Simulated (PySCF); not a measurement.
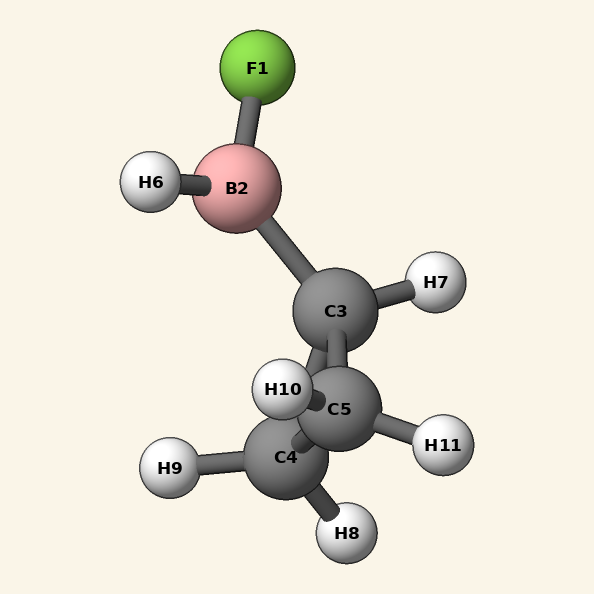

The questions are on isotropic NMR shieldings of the C atoms. Geometry: a frame of a GFN2-xTB molecular-dynamics simulation, not a minimum. Method: GIAO PBE0/pcSseg-1 NMR shielding, non-relativistic, gas phase (PySCF 2.14.0).

List the isotropic NMR shieldings of the C atoms.

| atom | σ (ppm) |
| --- | --- |
| C3 | 176.6 |
| C4 | 175.7 |
| C5 | 179.1 |

Cost: the PBE0/pcSseg-1 NMR shielding run behind this (11 atoms in its input) took 18 s (wall time) on one thread (processor not recorded).
